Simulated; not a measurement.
## Sr$_{8}$Ti$_{8}$O$_{25}$ (charge −1): geometry relaxation (part 1 of 3)

- system: Sr$_{8}$Ti$_{8}$O$_{25}$ (defect cell, 41 atoms in the cell, total charge −1)
- method: DFT, PBEsol, PAW, plane waves

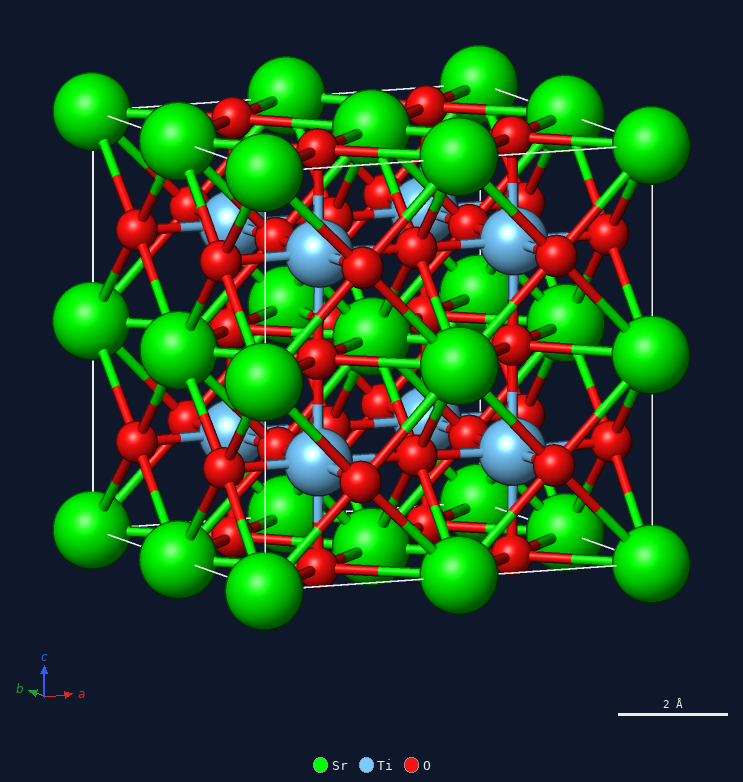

Figure 1. The input geometry (ball-and-stick view of the cell of the calculation, seen slightly off an axis). An atom can appear more than once, as a periodic image.

**Results in brief**

| quantity | value |
| --- | --- |
| outcome | converged |
| electrons treated | 327 |
| free energy | −61802.8508 eV |
| Fermi energy | 11.252 eV |
| net moment of the cell | 1.00 μB |
| largest force (length of the vector) at the end | 0.026 eV/Å |
| hardware | 1 × NVIDIA H100 80GB HBM3, 4 threads of AMD EPYC, 65 GiB of memory available, shared host |
| wall time | 29 s (CPU time 43 s) |
| peak memory | 1.2 GiB |

**Remarks**

The cell is charged and computed with a neutralising background, so its energy and pressure depend on the cell and aren't those of a real crystal. The k-point mesh is coarse for a cell of this size, so the results may not be converged.

**Input**
```yaml
crystal:
  lattice:
    - [7.782821, 0.000000, 0.000000]
    - [0.000000, 7.782821, 0.000000]
    - [0.000000, 0.000000, 7.782821]
  atoms:
    - { symbol: Sr, position: [0.999255, 0.004351, 0.997532] }
    - { symbol: Sr, position: [0.997428, 0.002264, 0.497555] }
    - { symbol: Sr, position: [0.997729, 0.499649, 0.000425] }
    - { symbol: Sr, position: [0.997564, 0.496107, 0.501455] }
    - { symbol: Sr, position: [0.501188, 0.001991, 0.003292] }
    - { symbol: Sr, position: [0.501242, 0.999798, 0.503682], spin: 0.143 }
    - { symbol: Sr, position: [0.499467, 0.506146, 0.997085] }
    - { symbol: Sr, position: [0.499286, 0.501476, 0.501041], spin: 0.143 }
    - { symbol: Ti, position: [0.247310, 0.247985, 0.254590] }
    - { symbol: Ti, position: [0.251183, 0.251358, 0.752510] }
    - { symbol: Ti, position: [0.251068, 0.752726, 0.248726] }
    - { symbol: Ti, position: [0.251239, 0.752351, 0.748112] }
    - { symbol: Ti, position: [0.747796, 0.244570, 0.247491] }
    - { symbol: Ti, position: [0.753973, 0.250866, 0.749334] }
    - { symbol: Ti, position: [0.751911, 0.749046, 0.248911] }
    - { symbol: Ti, position: [0.744864, 0.750889, 0.749437] }
    - { symbol: O, position: [0.249890, 0.256866, 0.999644] }
    - { symbol: O, position: [0.246315, 0.248416, 0.501303] }
    - { symbol: O, position: [0.249711, 0.750690, 0.002961] }
    - { symbol: O, position: [0.245237, 0.751554, 0.500136], spin: 0.143 }
    - { symbol: O, position: [0.748845, 0.251582, 0.998486] }
    - { symbol: O, position: [0.751243, 0.252515, 0.501268] }
    - { symbol: O, position: [0.750001, 0.750474, 0.998159] }
    - { symbol: O, position: [0.747396, 0.751688, 0.498815], spin: 0.143 }
    - { symbol: O, position: [0.003740, 0.247924, 0.254854] }
    - { symbol: O, position: [0.997349, 0.252285, 0.749418] }
    - { symbol: O, position: [0.001775, 0.749726, 0.245066] }
    - { symbol: O, position: [0.000791, 0.747196, 0.752013] }
    - { symbol: O, position: [0.501156, 0.249005, 0.252808] }
    - { symbol: O, position: [0.500039, 0.248642, 0.749577] }
    - { symbol: O, position: [0.500110, 0.751544, 0.249108], spin: 0.143 }
    - { symbol: O, position: [0.504488, 0.745219, 0.749375], spin: 0.143 }
    - { symbol: O, position: [0.246319, 0.999939, 0.242826] }
    - { symbol: O, position: [0.252290, 0.002197, 0.754014] }
    - { symbol: O, position: [0.256111, 0.499204, 0.250692] }
    - { symbol: O, position: [0.249789, 0.501200, 0.751988] }
    - { symbol: O, position: [0.746679, 0.001154, 0.249633] }
    - { symbol: O, position: [0.751320, 0.998785, 0.750188] }
    - { symbol: O, position: [0.749863, 0.499577, 0.247288] }
    - { symbol: O, position: [0.749050, 0.499520, 0.750927] }
    - { symbol: O, position: [0.500100, 0.746593, 0.494269], spin: 0.143 }
  symmetry: { detect: false }
kpoints:
  mp_grid: { grid: [1, 1, 1], shift: [0.25, 0.25, 0.25] }
hamiltonian:
  xc: pbesol
total_charge: -1
magnetization:
  spin_polarized: true
scf:
  occupations: { method: fermi_dirac, width: 0.01 }
relax:
  f_tol: 0.03
  max_steps: 80
  escape_saddle: false
  adjacent_minimum: "off"
output:
  forces: true
  eigenvalues: true
  populations: true
  charged_corrections: { epsilon: 300 }
```

Launch command:
```bash
dft run in.yaml --threads 4 --pin off --max-ram 61750MiB --runs-dir r --events-out ev --progress --plain --backend cuda --devices 0, --max-vram 37GiB
```

**The program's output**
```
Pseudopotentials: kind: paw
Functional definition: PBEsol
  exchange = pbesol_x
  correlation = pbesol_c
Crystal: 41 atoms, lattice volume = 471.423 Å³
Basis set: ecut = 420 eV, 9171 PW (Γ), exchange–correlation on 108×108×108 points (8 copies of the dense FFT grid, shifted against one another)
Bands: 206, of which v1, the nominal top of the filled ones, is band 164 counted from 1 (163 counted from 0)
Symmetry: 1 space group operations
k-points: 1
Non-local potential: Sr, projectors of the file, l = 0: 3, l = 1: 2, l = 2: 2
Non-local potential: Ti, projectors of the file, l = 0: 3, l = 1: 2, l = 2: 3, l = 3: 1
Non-local potential: O, projectors of the file, l = 0: 2, l = 1: 2, l = 2: 1
PAW form: soft (Blöchl's): semilocal exchange-correlation on the pseudo side does not see the compensation charge
PAW frozen core: Sr, regenerated for the run's functional, and the local potential with it (the file was generated under x = pbe(κ = 0.804, μ = 0.2195149727645171), c = pbe(β = 0.06672455060314922))
PAW frozen core: Ti, regenerated for the run's functional, and the local potential with it (the file was generated under x = pbe(κ = 0.804, μ = 0.2195149727645171), c = pbe(β = 0.06672455060314922))
PAW frozen core: O, regenerated for the run's functional, and the local potential with it (the file was generated under x = pbe(κ = 0.804, μ = 0.2195149727645171), c = pbe(β = 0.06672455060314922))
PAW one-centre angular grid: Sr, 110 points (default); XC on 64 Gauss nodes
PAW one-centre angular grid: Ti, 590 points (default); XC on 64 Gauss nodes
PAW one-centre angular grid: O, 110 points (default); XC on 64 Gauss nodes
Initial density: superposition of atomic densities (chi_scale 0.1, normalization cell, long waves kept (reshape's long-wave potential 0.18 eV rms))
Starting moments: Σ|m| = 1.001 μB on 7 of 41 sites
Initial wavefunctions: pseudopotential atomic-orbital guess
Functional: x = pbesol(κ = 0.804, μ = 0.12345679012345678), c = pbesol(β = 0.046)
SCF iter   1: F=—  HF=-61799.177160 eV  |F-HF|=—  |Δ(HF+E_count)|=         —  Δρ=3.95e-2 (↑3.95e-2 ↓3.94e-2)  dr2=4.76e1  dr2_m=7.84e-2  M=0.718 μB ∫|m|=0.756 μB  β_m=0.30  ethr=3.10e-3  ⟨swp⟩=6.0  Hψ=1839  notcnv=0  defer=26
Mixer restart at iter 1: flushing history
preconditioner: auto → Resta (q_TF=auto, 2.567 Å⁻¹)  ε∞=5.4  [insulator: Δε(μ)=0.032 eV  Ē_g=12.751 eV  σ=0.010 eV  W_gap=0.66  n_scr=146 (ndim 8)  ℏωp=26.9 eV  f_vac=0.000  D(μ)=33.37/eV (n_scr^D=364)  ε∞_Penn≈5.4]
spin=Collinear: Resta preconditioning applied to the charge; magnetization (m = ρ↑ − ρ↓) channel mixes plain (no charge-response kernel on spin).
SCF iter   2: F=—  HF=-61791.126690 eV  |F-HF|=—  |Δ(HF+E_count)|=    8.05e0  Δρ=2.45e-2 (↑2.37e-2 ↓2.45e-2)  dr2=1.07e1  dr2_m=2.95e-1  M=0.972 μB ∫|m|=1.020 μB  β_m=0.35  ethr=3.10e-3  ⟨swp⟩=3.0  Hψ=752  notcnv=0  defer=62
SCF iter   3: F=—  HF=-61791.467674 eV  |F-HF|=—  |Δ(HF+E_count)|=   3.41e-1  Δρ=2.00e-2 (↑2.00e-2 ↓1.74e-2)  dr2=4.16e0  dr2_m=5.78e-1  M=1.705 μB ∫|m|=1.746 μB  β_m=0.47  ethr=3.10e-3  ⟨swp⟩=3.0  Hψ=493  notcnv=0  defer=65
SCF iter   4: F=—  HF=-61795.004739 eV  |F-HF|=—  |Δ(HF+E_count)|=    3.54e0  Δρ=1.10e-2 (↑1.10e-2 ↓9.60e-3)  dr2=1.63e0  dr2_m=1.19e-1  M=1.021 μB ∫|m|=1.576 μB  β_m=0.65  ethr=1.27e-3  ⟨swp⟩=3.0  Hψ=693  notcnv=0  defer=65
SCF iter   5: F=—  HF=-61796.526089 eV  |F-HF|=—  |Δ(HF+E_count)|=    1.52e0  Δρ=7.46e-3 (↑7.46e-3 ↓5.97e-3)  dr2=9.05e-1  dr2_m=5.72e-2  M=1.000 μB ∫|m|=1.861 μB  β_m=0.64  ethr=5.00e-4  ⟨swp⟩=3.0  Hψ=730  notcnv=0  defer=64
SCF iter   6: F=—  HF=-61796.754030 eV  |F-HF|=—  |Δ(HF+E_count)|=   2.28e-1  Δρ=4.17e-3 (↑3.68e-3 ↓4.17e-3)  dr2=2.90e-1  dr2_m=2.43e-2  M=1.000 μB ∫|m|=2.048 μB  β_m=0.57  ethr=2.77e-4  ⟨swp⟩=3.0  Hψ=835  notcnv=0  defer=62
SCF iter   7: F=—  HF=-61796.747153 eV  |F-HF|=—  |Δ(HF+E_count)|=         —  Δρ=3.14e-3 (↑1.93e-3 ↓3.14e-3)  dr2=5.16e-2  dr2_m=1.61e-2  M=1.001 μB ∫|m|=2.259 μB  β_m=0.57  ethr=8.86e-5  ⟨swp⟩=4.5  Hψ=713  notcnv=0  defer=62
Mixer restart at iter 7: flushing history
SCF iter   8: F=—  HF=-61796.759602 eV  |F-HF|=—  |Δ(HF+E_count)|=   1.24e-2  Δρ=3.36e-3 (↑1.44e-3 ↓3.36e-3)  dr2=6.90e-2  dr2_m=1.69e-2  M=1.009 μB ∫|m|=2.377 μB  β_m=0.65  ethr=1.58e-5  ⟨swp⟩=5.0  Hψ=779  notcnv=0  defer=64
SCF iter   9: F=—  HF=-61796.765155 eV  |F-HF|=—  |Δ(HF+E_count)|=   5.55e-3  Δρ=1.93e-3 (↑1.22e-3 ↓1.93e-3)  dr2=6.49e-2  dr2_m=2.64e-3  M=1.000 μB ∫|m|=2.353 μB  β_m=0.56  ethr=1.58e-5  ⟨swp⟩=4.0  Hψ=840  notcnv=0  defer=62
SCF iter  10: F=—  HF=-61796.758898 eV  |F-HF|=—  |Δ(HF+E_count)|=   6.26e-3  Δρ=5.97e-4 (↑4.01e-4 ↓5.97e-4)  dr2=3.85e-3  dr2_m=4.28e-4  M=1.000 μB ∫|m|=2.435 μB  β_m=0.52  ethr=1.58e-5  ⟨swp⟩=3.0  Hψ=632  notcnv=0  defer=62
SCF iter  11: F=—  HF=-61796.762313 eV  |F-HF|=—  |Δ(HF+E_count)|=   3.41e-3  Δρ=3.12e-4 (↑2.15e-4 ↓3.12e-4)  dr2=9.39e-4  dr2_m=8.31e-5  M=1.000 μB ∫|m|=2.436 μB  β_m=0.56  ethr=1.18e-6  ⟨swp⟩=2.5  Hψ=723  notcnv=0  defer=62
SCF iter  12: F=—  HF=-61796.762622 eV  |F-HF|=—  |Δ(HF+E_count)|=   3.10e-4  Δρ=1.33e-4 (↑1.14e-4 ↓1.33e-4)  dr2=1.94e-4  dr2_m=1.46e-5  M=1.000 μB ∫|m|=2.434 μB  β_m=0.57  ethr=2.87e-7  ⟨swp⟩=2.0  Hψ=682  notcnv=0  defer=62
SCF iter  13: F=—  HF=-61796.762688 eV  |F-HF|=—  |Δ(HF+E_count)|=   6.54e-5  Δρ=5.59e-5 (↑2.58e-5 ↓5.59e-5)  dr2=2.14e-5  dr2_m=3.08e-6  M=1.000 μB ∫|m|=2.432 μB  β_m=0.61  ethr=5.92e-8  ⟨swp⟩=2.5  Hψ=720  notcnv=0  defer=62
SCF iter  14: F=—  HF=-61796.762693 eV  |F-HF|=—  |Δ(HF+E_count)|=   5.60e-6  Δρ=1.78e-5 (↑1.65e-5 ↓1.78e-5)  dr2=3.38e-6  dr2_m=5.39e-7  M=1.000 μB ∫|m|=2.432 μB  β_m=0.65  ethr=6.56e-9  ⟨swp⟩=3.0  Hψ=672  notcnv=0  defer=62
SCF iter  15: F=-61796.762688 eV  HF=-61796.762694 eV  |F-HF|=5.93e-6  |Δ(HF+E_count)|=   8.61e-7  Δρ=3.08e-5 (↑7.19e-6 ↓3.08e-5)  dr2=7.32e-6  dr2_m=9.29e-7  M=1.000 μB ∫|m|=2.435 μB  ethr=1.03e-9  ⟨swp⟩=13.0  Hψ=2397  notcnv=0
SCF 1 converged in 15 iterations: F = -61796.762688 eV  dr2 = 7.32e-6
  greatest PAW one-centre occupation: 0.999 electrons in one spin orbital (limit 2), on the Ti atom at site 13 (counted from 0), in its partial waves of l = 0
relax step   1: F+E_penalty+E_count = -61796.76268838 eV  Δ(F+E_penalty+E_count) = +0.000e0 eV  max|allowed force component| = 7.292e0 eV/Å  Δτ_max = 0.0000 Å  (15 SCF iters, dr2 threshold 2.25e-5 eV, accepted)
Initial density: handed on by an earlier stage of this run
Starting moments: Σ|m| = 1.001 μB on 7 of 41 sites; this step starts from the density that it was given
Initial wavefunctions: those handed on with the density
iter 1 solved again at ethr=1.28e-3 eV; its pass at ethr=3.10e-3 eV (dr2=4.20e0 eV) is discarded
SCF iter   1: F=—  HF=-61799.243302 eV  |F-HF|=—  |Δ(HF+E_count)|=         —  Δρ=1.67e-2 (↑6.79e-3 ↓1.67e-2)  dr2=4.20e0  dr2_m=2.12e-1  M=1.145 μB ∫|m|=3.093 μB  β_m=0.30  ethr=1.28e-3  ⟨swp⟩=1.0  Hψ=1579  notcnv=0  defer=23
preconditioner: auto → Resta (q_TF=auto, 2.567 Å⁻¹)  ε∞=5.7  [insulator: Δε(μ)=0.051 eV  Ē_g=12.367 eV  σ=0.010 eV  W_gap=0.85  n_scr=146 (ndim 8)  ℏωp=26.9 eV  f_vac=0.000  D(μ)=13.82/eV (n_scr^D=92)  ε∞_Penn≈5.7]
spin=Collinear: Resta preconditioning applied to the charge; magnetization (m = ρ↑ − ρ↓) channel mixes plain (no charge-response kernel on spin).
SCF iter   2: F=—  HF=-61799.320275 eV  |F-HF|=—  |Δ(HF+E_count)|=   7.70e-2  Δρ=6.63e-3 (↑3.97e-3 ↓6.63e-3)  dr2=5.89e-1  dr2_m=2.87e-2  M=1.000 μB ∫|m|=2.671 μB  β_m=0.29  ethr=1.28e-3  ⟨swp⟩=2.5  Hψ=582  notcnv=0  defer=68
relax step   2: F+E_penalty+E_count = -61799.23675217 eV  Δ(F+E_penalty+E_count) = -2.474e0 eV  max|allowed force component| = 1.699e0 eV/Å  Δτ_max = 0.1971 Å  (13 SCF iters, dr2 threshold 1.00e-4 eV, accepted)
preconditioner: auto → Resta (q_TF=auto, 2.567 Å⁻¹)  ε∞=5.7  [insulator: Δε(μ)=0.460 eV  Ē_g=12.333 eV  σ=0.010 eV  W_gap=1.00  n_scr=146 (ndim 8)  ℏωp=26.9 eV  f_vac=0.000  D(μ)=0.00/eV (n_scr^D=0)  ε∞_Penn≈5.7]
spin=Collinear: Resta preconditioning applied to the charge; magnetization (m = ρ↑ − ρ↓) channel mixes plain (no charge-response kernel on spin).
relax step   3: F+E_penalty+E_count = -61800.71478439 eV  Δ(F+E_penalty+E_count) = -1.478e0 eV  max|allowed force component| = 1.864e0 eV/Å  Δτ_max = 0.2000 Å  (8 SCF iters, dr2 threshold 1.00e-4 eV, accepted)
preconditioner: auto → Resta (q_TF=auto, 2.567 Å⁻¹)  ε∞=5.8  [insulator: Δε(μ)=1.124 eV  Ē_g=12.232 eV  σ=0.010 eV  W_gap=1.00  n_scr=146 (ndim 8)  ℏωp=26.9 eV  f_vac=0.000  D(μ)=0.00/eV (n_scr^D=0)  ε∞_Penn≈5.8]
spin=Collinear: Resta preconditioning applied to the charge; magnetization (m = ρ↑ − ρ↓) channel mixes plain (no charge-response kernel on spin).
relax step   4: F+E_penalty+E_count = -61801.74780470 eV  Δ(F+E_penalty+E_count) = -1.033e0 eV  max|allowed force component| = 1.860e0 eV/Å  Δτ_max = 0.1956 Å  (7 SCF iters, dr2 threshold 1.00e-4 eV, accepted)
preconditioner: auto → Resta (q_TF=auto, 2.567 Å⁻¹)  ε∞=5.8  [insulator: Δε(μ)=1.085 eV  Ē_g=12.246 eV  σ=0.010 eV  W_gap=1.00  n_scr=146 (ndim 8)  ℏωp=26.9 eV  f_vac=0.000  D(μ)=0.00/eV (n_scr^D=0)  ε∞_Penn≈5.8]
spin=Collinear: Resta preconditioning applied to the charge; magnetization (m = ρ↑ − ρ↓) channel mixes plain (no charge-response kernel on spin).
relax step   5: F+E_penalty+E_count = -61802.39395322 eV  Δ(F+E_penalty+E_count) = -6.461e-1 eV  max|allowed force component| = 8.741e-1 eV/Å  Δτ_max = 0.1911 Å  (6 SCF iters, dr2 threshold 1.00e-4 eV, accepted)
preconditioner: auto → Resta (q_TF=auto, 2.567 Å⁻¹)  ε∞=5.8  [insulator: Δε(μ)=1.082 eV  Ē_g=12.315 eV  σ=0.010 eV  W_gap=1.00  n_scr=146 (ndim 8)  ℏωp=26.9 eV  f_vac=0.001  D(μ)=0.00/eV (n_scr^D=0)  ε∞_Penn≈5.8]
spin=Collinear: Resta preconditioning applied to the charge; magnetization (m = ρ↑ − ρ↓) channel mixes plain (no charge-response kernel on spin).
```
